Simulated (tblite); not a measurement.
Geometry relaxation, with input and output: C$_{6}$H$_{10}$GaNO (part 3 of 4)

C$_{6}$H$_{10}$GaNO; GFN2-xTB geometry optimisation, gas phase (tblite 0.8.0). It belongs to a series of runs on one base structure; here: H on Ga replaced by OC2H5.

Geometry of the input (Å):
```
C  0.8775  -3.9408  -0.9364
C  0.4926  -2.7875  -0.9088
Ga -0.0926  -0.9443  -0.8360
N  1.3549  0.1763  -0.4809
C  2.2553  0.8557  -0.2354
C  3.3900  1.7276  0.0451
O  -1.3706  -0.7482  0.4861
C  -1.9552  0.5238  0.3933
C  -2.9974  0.6726  1.4877
H  1.1910  -4.9453  -0.9630
H  -0.7398  -0.5418  -2.2659
H  3.7933  2.1369  -0.8991
H  3.0605  2.5626  0.7124
H  4.1898  1.1433  0.5592
H  -2.4727  0.6470  -0.5927
H  -1.1995  1.3198  0.5283
H  -2.5213  0.5776  2.4864
H  -3.7895  -0.1073  1.3793
H  -3.4760  1.6812  1.4212
```

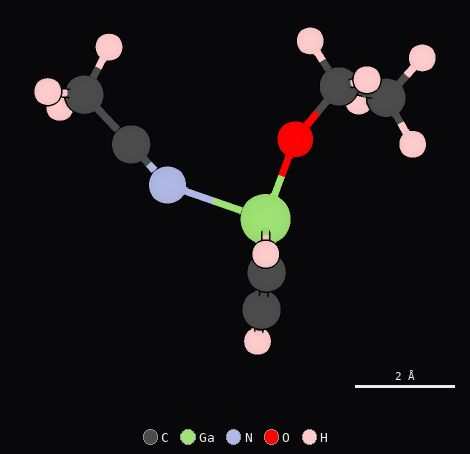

Fig. 1: The geometry at step 69 of the log (ball-and-stick view, seen at a tilt).

## Trajectory as extended XYZ, continued
```
19
Properties=species:S:1:pos:R:3:forces:R:3 step=54 energy=-708.95698
C     0.7583   -3.8191   -0.4657   -0.0580   0.2380   0.0120
C     0.3420   -2.6927   -0.6120   -0.0570  -0.3450   0.1430
Ga   -0.2714   -0.9323   -1.1992   -0.0610   0.0320  -0.0290
N     1.6654   -0.1653   -0.9645    0.0340   0.1670  -0.0510
C     2.3643    0.6098   -0.4903    0.0390   0.1160  -0.0390
C     3.2525    1.5726    0.0728    0.0410   0.0290   0.0610
O    -1.1269    0.2330   -0.2623   -0.1240   0.0230   0.0170
C    -2.0382    1.0808    0.3932   -0.0150  -0.0700   0.0420
C    -2.8114    0.3401    1.4894    0.0810  -0.0180  -0.0380
H     1.1457   -4.7878   -0.3075   -0.0250  -0.0160   0.0160
H    -0.5244   -0.7535   -2.6923    0.0210   0.0480  -0.0980
H     3.7248    2.1658   -0.7125    0.0010  -0.1330  -0.0190
H     2.6881    2.2502    0.7131   -0.0400  -0.0370   0.0630
H     4.0143    1.0623    0.6659   -0.0270   0.0560  -0.0520
H    -2.7431    1.5061   -0.3357    0.0240  -0.1100   0.0010
H    -1.4662    1.9187    0.8194   -0.0770  -0.0270   0.1240
H    -2.1081    0.0132    2.2524   -0.0400  -0.0470   0.0550
H    -3.2861   -0.5427    1.0613    0.0470   0.0160  -0.0330
H    -3.5894    0.9499    1.9554    0.2360   0.0780  -0.1750
19
Properties=species:S:1:pos:R:3:forces:R:3 step=57 energy=-708.98574
C     0.7299   -3.8117   -0.4183    0.1030  -0.3160   0.0570
C     0.3215   -2.6937   -0.5975   -0.2610   0.3220  -0.0410
Ga   -0.2882   -0.9388   -1.2206    0.0340   0.0230  -0.1840
N     1.6188   -0.1053   -0.9600    0.0510   0.1160  -0.1150
C     2.3379    0.6590   -0.4995   -0.0120  -0.0160   0.0200
C     3.2516    1.5870    0.0781   -0.0450   0.0230   0.0140
O    -1.1120    0.2316   -0.2797   -0.0810   0.1720   0.0710
C    -2.0139    1.0698    0.3910   -0.0280  -0.0690  -0.0240
C    -2.7719    0.3078    1.4741   -0.0230   0.0220  -0.0140
H     1.0937   -4.7857   -0.2450    0.0150  -0.0500   0.0510
H    -0.5570   -0.7080   -2.7169    0.0780  -0.0710   0.0510
H     3.7415    2.1644   -0.7059   -0.0070  -0.0120   0.0070
H     2.7010    2.2606    0.7368    0.0420  -0.0100  -0.0100
H     3.9980    1.0411    0.6533    0.0360   0.0190   0.0270
H    -2.7357    1.4836   -0.3303    0.0760  -0.0370   0.0430
H    -1.4573    1.9167    0.8303   -0.0660  -0.1480   0.0050
H    -2.0772   -0.0444    2.2328   -0.0130   0.0150   0.0520
H    -3.2547   -0.5610    1.0286    0.0040   0.0050  -0.0230
H    -3.5358    0.9363    1.9296    0.0960   0.0110   0.0130
19
Properties=species:S:1:pos:R:3:forces:R:3 step=59 energy=-709.00073
C     0.6911   -3.7759   -0.3542   -0.0620   0.0120  -0.0320
C     0.2522   -2.6718   -0.5723   -0.0510   0.0090  -0.0390
Ga   -0.2991   -0.9136   -1.2633    0.0460  -0.0670  -0.0020
N     1.6077   -0.0812   -0.9753    0.0460   0.0890  -0.1780
C     2.3327    0.6804   -0.5199   -0.0830  -0.0930   0.0400
C     3.2452    1.5917    0.0824   -0.0090  -0.0240  -0.0100
O    -1.0906    0.2884   -0.3260   -0.0210   0.0940   0.0480
C    -1.9990    1.0764    0.3900    0.0060  -0.0850  -0.0020
C    -2.7281    0.2640    1.4564   -0.0850   0.0230   0.0190
H     1.0505   -4.7501   -0.1604   -0.0080   0.0420   0.0600
H    -0.5663   -0.7317   -2.7626    0.0750  -0.0310   0.0330
H     3.7550    2.1719   -0.6873   -0.0440   0.0340   0.0470
H     2.6854    2.2489    0.7506    0.1030   0.0200  -0.0410
H     3.9792    1.0209    0.6504    0.0340   0.0480   0.0570
H    -2.7339    1.4991   -0.3097   -0.0150  -0.0180   0.0420
H    -1.4620    1.9221    0.8532    0.0010  -0.1380   0.0100
H    -2.0346   -0.1153    2.2068    0.0170   0.1030  -0.0570
H    -3.2064   -0.5956    0.9866   -0.0190   0.0490  -0.0140
H    -3.4888    0.8807    1.9353    0.0690  -0.0660   0.0170
19
Properties=species:S:1:pos:R:3:forces:R:3 step=62 energy=-709.01531
C     0.6551   -3.7475   -0.3217   -0.0790   0.0600   0.0000
C     0.1956   -2.6570   -0.5717    0.0900  -0.1540   0.0550
Ga   -0.2969   -0.8948   -1.2813   -0.0550   0.0230   0.0930
N     1.6104   -0.0659   -1.0189    0.0470   0.0860  -0.1040
C     2.3255    0.6859   -0.5317   -0.0650  -0.0780  -0.0560
C     3.2379    1.5876    0.0842    0.0160  -0.0460   0.0270
O    -1.0745    0.3423   -0.3558    0.0450  -0.1590  -0.0430
C    -1.9968    1.0792    0.3906   -0.0110   0.0370   0.0160
C    -2.7074    0.2345    1.4450    0.0690   0.0060  -0.0650
H     1.0227   -4.7122   -0.0864   -0.0560   0.1120   0.0070
H    -0.5444   -0.7705   -2.7824    0.0300   0.0510  -0.0480
H     3.7554    2.1823   -0.6683   -0.0290  -0.0180   0.0010
H     2.6826    2.2423    0.7542    0.0220   0.0490   0.0300
H     3.9616    1.0058    0.6549    0.0500   0.0560   0.0370
H    -2.7375    1.5169   -0.2920   -0.0650  -0.0240   0.0310
H    -1.4683    1.9111    0.8771    0.0470   0.0210   0.0640
H    -1.9950   -0.1447    2.1767    0.0200   0.0150  -0.0610
H    -3.1751   -0.6150    0.9501   -0.0650  -0.0070   0.0530
H    -3.4606    0.8288    1.9581   -0.0100  -0.0310  -0.0360
19
Properties=species:S:1:pos:R:3:forces:R:3 step=64 energy=-709.02621
C     0.5965   -3.7149   -0.2681    0.0480  -0.1900   0.1320
C     0.1561   -2.6318   -0.5623   -0.0220   0.1720  -0.0180
Ga   -0.3148   -0.8797   -1.3027    0.0000   0.0580  -0.0130
N     1.5916   -0.0165   -1.0809    0.1090   0.0960   0.0440
C     2.3054    0.6980   -0.5370   -0.0100  -0.0400  -0.1470
C     3.2303    1.5801    0.0941   -0.0150   0.0310   0.0370
O    -1.0618    0.3863   -0.3962    0.0280  -0.1280  -0.0730
C    -1.9844    1.0798    0.3846   -0.0110   0.1010   0.0580
C    -2.6599    0.1871    1.4151    0.0060   0.0090   0.0080
H     0.9523   -4.6636    0.0298   -0.0280   0.0020  -0.0150
H    -0.5562   -0.7782   -2.8067    0.0120   0.0530  -0.0460
H     3.7498    2.1855   -0.6487   -0.0090  -0.0720  -0.0600
H     2.6956    2.2459    0.7683   -0.0840   0.0160   0.0630
H     3.9537    1.0013    0.6656    0.0410  -0.0340   0.0060
H    -2.7475    1.5304   -0.2674    0.0270  -0.0120   0.0460
H    -1.4619    1.8913    0.9114    0.0400   0.0850  -0.0380
H    -1.9262   -0.2003    2.1187    0.0480  -0.0550  -0.0420
H    -3.1253   -0.6481    0.8966   -0.0880  -0.0510   0.0760
H    -3.4031    0.7567    1.9666   -0.0920  -0.0420  -0.0170
19
Properties=species:S:1:pos:R:3:forces:R:3 step=67 energy=-709.03512
C     0.5623   -3.6976   -0.2153   -0.0780   0.1720   0.0040
C     0.1576   -2.6080   -0.5477    0.0490  -0.0700   0.0100
Ga   -0.3281   -0.8657   -1.3234    0.0730  -0.0210  -0.0360
N     1.5784    0.0100   -1.0999    0.0200  -0.0290  -0.0690
C     2.2992    0.7078   -0.5467    0.0720   0.0640   0.0260
C     3.2238    1.5783    0.1033    0.0070   0.0200   0.0040
O    -1.0598    0.4164   -0.4334   -0.0860   0.0430   0.0470
C    -1.9727    1.0911    0.3823    0.0100  -0.0850   0.0350
C    -2.6231    0.1546    1.3943   -0.0640   0.0030   0.0480
H     0.8992   -4.6451    0.1038   -0.0160  -0.0230   0.0080
H    -0.5903   -0.7595   -2.8278    0.0420   0.0100   0.0200
H     3.7449    2.1787   -0.6430    0.0040  -0.0200  -0.0130
H     2.6896    2.2440    0.7818   -0.0350  -0.0430  -0.0040
H     3.9501    0.9940    0.6693   -0.0330  -0.0110  -0.0190
H    -2.7505    1.5492   -0.2461    0.0270  -0.0160   0.0370
H    -1.4494    1.8993    0.9186    0.0130  -0.0340  -0.0550
H    -1.8750   -0.2531    2.0741    0.0080   0.0330  -0.0610
H    -3.0916   -0.6775    0.8668   -0.0080   0.0500   0.0210
H    -3.3745    0.6924    1.9696   -0.0040  -0.0420   0.0000
19
Properties=species:S:1:pos:R:3:forces:R:3 step=69 energy=-709.04046
C     0.5239   -3.6707   -0.1751   -0.0220   0.1020   0.0240
C     0.1379   -2.5848   -0.5388    0.0490  -0.0310   0.0080
Ga   -0.3256   -0.8473   -1.3395    0.0310  -0.0140  -0.0290
N     1.5840    0.0312   -1.1350    0.0360  -0.0250  -0.0340
C     2.3016    0.7139   -0.5584   -0.0080   0.0160   0.0310
C     3.2188    1.5762    0.1117    0.0150   0.0030  -0.0420
O    -1.0624    0.4427   -0.4588   -0.0260  -0.0210   0.0170
C    -1.9665    1.0924    0.3850   -0.0130  -0.0420  -0.0050
C    -2.6006    0.1294    1.3803   -0.0330  -0.0380   0.0650
H     0.8571   -4.6127    0.1670   -0.0480   0.0110  -0.0070
H    -0.5941   -0.7693   -2.8452    0.0440   0.0320   0.0330
H     3.7394    2.1732   -0.6373    0.0380   0.0420   0.0250
H     2.6798    2.2385    0.7911   -0.0070  -0.0640  -0.0340
H     3.9452    0.9882    0.6743   -0.0540  -0.0010  -0.0150
H    -2.7512    1.5591   -0.2232   -0.0440   0.0310  -0.0180
H    -1.4393    1.8939    0.9279   -0.0030  -0.0560  -0.0210
H    -1.8311   -0.2840    2.0307   -0.0230   0.0000   0.0150
H    -3.0713   -0.6961    0.8455    0.0250   0.0340  -0.0390
H    -3.3554    0.6355    1.9786    0.0430   0.0220   0.0250
19
Properties=species:S:1:pos:R:3:forces:R:3 step=72 energy=-709.04520
C     0.4618   -3.6248   -0.1110    0.0100   0.0790   0.0210
C     0.0960   -2.5521   -0.5303    0.0950  -0.0700   0.0420
Ga   -0.3225   -0.8258   -1.3690   -0.0340   0.0480   0.0300
N     1.5799    0.0686   -1.1780   -0.0170  -0.0750  -0.0410
C     2.2899    0.7373   -0.5768    0.0490   0.0290  -0.0030
C     3.2115    1.5770    0.1138    0.0100   0.0000  -0.0280
O    -1.0549    0.4740   -0.4880   -0.0160  -0.0810  -0.0270
C    -1.9551    1.0860    0.3861   -0.0510   0.0150   0.0040
C    -2.5642    0.0856    1.3630    0.0470   0.0290  -0.0470
H     0.7841   -4.5565    0.2701   -0.0710   0.0270  -0.0160
H    -0.5905   -0.7819   -2.8720    0.0330   0.0620  -0.0110
H     3.7481    2.1832   -0.6164    0.0280   0.0240   0.0220
H     2.6756    2.2296    0.8024   -0.0360  -0.0160  -0.0080
H     3.9207    0.9672    0.6732   -0.0110  -0.0120  -0.0080
H    -2.7531    1.5654   -0.1968   -0.0220   0.0070   0.0000
H    -1.4250    1.8746    0.9436   -0.0150  -0.0250   0.0030
H    -1.7685   -0.3390    1.9731   -0.0630  -0.0310   0.0580
H    -3.0319   -0.7208    0.7990   -0.0100  -0.0100   0.0020
H    -3.3118    0.5617    1.9948    0.0740   0.0020   0.0060
19
Properties=species:S:1:pos:R:3:forces:R:3 step=74 energy=-709.05156
C     0.4186   -3.5881   -0.0530    0.0220   0.0310  -0.0120
C     0.0954   -2.5227   -0.5200    0.0470   0.0350  -0.0100
Ga   -0.3225   -0.8099   -1.3886    0.0090   0.0070   0.0390
N     1.5802    0.0935   -1.2106   -0.0370  -0.0580  -0.0200
C     2.2809    0.7581   -0.5938    0.0820  -0.0180  -0.0900
C     3.2069    1.5797    0.1110   -0.0240  -0.0190   0.0220
O    -1.0622    0.4790   -0.5078   -0.0480   0.0270  -0.0610
C    -1.9508    1.0804    0.3858    0.0100  -0.0150   0.0030
C    -2.5334    0.0524    1.3488   -0.0230   0.0480  -0.0370
H     0.7106   -4.5202    0.3454   -0.0410  -0.0290   0.0360
H    -0.5897   -0.7623   -2.8889    0.0290   0.0420  -0.0280
H     3.7610    2.1926   -0.6007   -0.0120   0.0110   0.0380
H     2.6673    2.2165    0.8101   -0.0240   0.0550  -0.0070
H     3.8981    0.9498    0.6691    0.0390  -0.0250  -0.0020
H    -2.7588    1.5730   -0.1761    0.0250  -0.0580   0.0280
H    -1.4099    1.8589    0.9460   -0.0270  -0.0130   0.0270
H    -1.7259   -0.3892    1.9319   -0.0650   0.0110   0.0360
H    -3.0035   -0.7392    0.7653   -0.0320  -0.0080   0.0350
H    -3.2723    0.5069    2.0069    0.0710  -0.0220   0.0030
19
Properties=species:S:1:pos:R:3:forces:R:3 step=77 energy=-709.05964
C     0.3930   -3.5519    0.0003    0.0640  -0.2420   0.0400
C     0.1317   -2.4899   -0.5053   -0.0550   0.2930  -0.1340
Ga   -0.3071   -0.7893   -1.3970    0.0120  -0.0320  -0.0220
N     1.6094    0.0958   -1.2672   -0.0290  -0.0120   0.0320
C     2.2949    0.7560   -0.6280    0.0650  -0.0120  -0.0530
C     3.1997    1.5738    0.1097   -0.0280  -0.0260  -0.0100
O    -1.0978    0.4818   -0.5397   -0.0140   0.0820  -0.0630
C    -1.9585    1.0770    0.3871    0.0560  -0.0330  -0.0190
C    -2.5192    0.0304    1.3397   -0.0150  -0.0450   0.0310
H     0.6358   -4.4974    0.4022   -0.0220   0.0190   0.0600
H    -0.5667   -0.7225   -2.9010    0.0220   0.0040   0.0340
H     3.7651    2.1966   -0.5856   -0.0320   0.0290   0.0720
H     2.6399    2.1960    0.8089    0.0160   0.0270  -0.0590
H     3.8858    0.9402    0.6703    0.0250  -0.0230   0.0070
H    -2.7736    1.5874   -0.1473    0.0030  -0.0870   0.0150
H    -1.4012    1.8430    0.9470   -0.0020  -0.0140   0.0440
H    -1.7048   -0.4213    1.9042    0.0180  -0.0090  -0.0080
H    -2.9968   -0.7523    0.7509   -0.0400  -0.0020   0.0290
H    -3.2396    0.4558    2.0317   -0.0460   0.0820   0.0050
19
Properties=species:S:1:pos:R:3:forces:R:3 step=79 energy=-709.06348
C     0.3800   -3.5339    0.0180    0.0030  -0.0490  -0.0600
C     0.1348   -2.4727   -0.5026    0.0110   0.0340  -0.0080
Ga   -0.2987   -0.7813   -1.4035   -0.0190   0.0150  -0.0280
N     1.6186    0.0982   -1.2874   -0.1010  -0.0990  -0.0570
C     2.3046    0.7532   -0.6453    0.1190   0.1060   0.0930
C     3.1967    1.5695    0.1093    0.0380  -0.0140   0.0080
O    -1.1082    0.4873   -0.5571    0.0240   0.0300  -0.0390
C    -1.9577    1.0691    0.3873    0.0380   0.0240  -0.0230
C    -2.5153    0.0211    1.3369    0.0200  -0.0930   0.0390
H     0.6053   -4.4803    0.4283   -0.0130   0.0300   0.0600
H    -0.5543   -0.7163   -2.9055    0.0110   0.0060   0.0110
H     3.7653    2.2023   -0.5729   -0.0020   0.0280   0.0280
H     2.6316    2.1928    0.8043   -0.0020  -0.0360  -0.0550
H     3.8843    0.9356    0.6713   -0.0310   0.0110  -0.0120
H    -2.7763    1.5812   -0.1349   -0.0510  -0.0240  -0.0190
H    -1.3989    1.8285    0.9526    0.0300   0.0190   0.0350
H    -1.6988   -0.4312    1.8949    0.0670  -0.0680   0.0040
H    -2.9976   -0.7565    0.7467   -0.0550  -0.0300   0.0360
H    -3.2252    0.4425    2.0405   -0.0880   0.1100  -0.0110
19
Properties=species:S:1:pos:R:3:forces:R:3 step=82 energy=-709.06888
C     0.3461   -3.4962    0.0501   -0.0360   0.0430  -0.0820
C     0.1164   -2.4417   -0.4931    0.0560  -0.1260   0.0480
Ga   -0.3011   -0.7687   -1.4253    0.0050   0.0440   0.0060
N     1.6198    0.1083   -1.3053    0.0200   0.0020   0.0100
C     2.3131    0.7610   -0.6665   -0.0090   0.0130   0.0250
C     3.1970    1.5675    0.1077    0.0290   0.0190  -0.0100
O    -1.1087    0.5058   -0.5848    0.0210   0.0050   0.0120
C    -1.9467    1.0563    0.3869   -0.0240   0.0200   0.0040
C    -2.4929   -0.0089    1.3299   -0.0030   0.0150  -0.0080
H     0.5490   -4.4340    0.4911   -0.0010   0.0330   0.0430
H    -0.5457   -0.7194   -2.9249   -0.0020   0.0180  -0.0340
H     3.7740    2.2189   -0.5478    0.0240  -0.0060  -0.0380
H     2.6216    2.1848    0.7980   -0.0340  -0.0500   0.0070
H     3.8750    0.9248    0.6699   -0.0170   0.0130   0.0050
H    -2.7788    1.5687   -0.1149   -0.0350  -0.0030   0.0040
H    -1.3888    1.8106    0.9625    0.0200  -0.0100  -0.0030
H    -1.6721   -0.4755    1.8719    0.0160  -0.0150  -0.0010
H    -2.9898   -0.7756    0.7365   -0.0400  -0.0140   0.0400
H    -3.1970    0.4224    2.0388    0.0100   0.0000  -0.0290
19
Properties=species:S:1:pos:R:3:forces:R:3 step=84 energy=-709.07074
C     0.3336   -3.4835    0.0636   -0.0270  -0.0070  -0.0430
C     0.1311   -2.4298   -0.4905    0.0180  -0.0440  -0.0020
Ga   -0.2943   -0.7601   -1.4293    0.0160   0.0070  -0.0100
N     1.6285    0.1102   -1.3204    0.0640   0.0580   0.0480
C     2.3192    0.7651   -0.6800   -0.0510  -0.0460  -0.0190
C     3.1973    1.5675    0.1047   -0.0060   0.0020  -0.0070
O    -1.1190    0.5062   -0.5953    0.0230   0.0110   0.0100
C    -1.9473    1.0513    0.3881   -0.0080  -0.0020  -0.0120
C    -2.4869   -0.0196    1.3286   -0.0260   0.0180   0.0050
H     0.5168   -4.4181    0.5191    0.0100   0.0230   0.0390
H    -0.5341   -0.7023   -2.9297   -0.0080   0.0060  -0.0250
H     3.7794    2.2247   -0.5400    0.0240  -0.0060  -0.0300
H     2.6104    2.1746    0.7942   -0.0140  -0.0260   0.0130
H     3.8673    0.9182    0.6686    0.0030   0.0220   0.0080
H    -2.7854    1.5645   -0.1033   -0.0170   0.0110   0.0060
H    -1.3806    1.8018    0.9614   -0.0180  -0.0240  -0.0030
H    -1.6623   -0.4928    1.8608   -0.0190   0.0060  -0.0050
H    -2.9965   -0.7817    0.7393   -0.0020   0.0000   0.0220
H    -3.1869    0.4129    2.0409    0.0360  -0.0090   0.0070
```

Cost: the GFN2-xTB geometry optimisation behind this (19 atoms in its input) needed 1.5 s of wall time on one thread of Arm Neoverse N1, with a peak memory of 0.18 GiB. The host was shared with other jobs, which can slow a run.
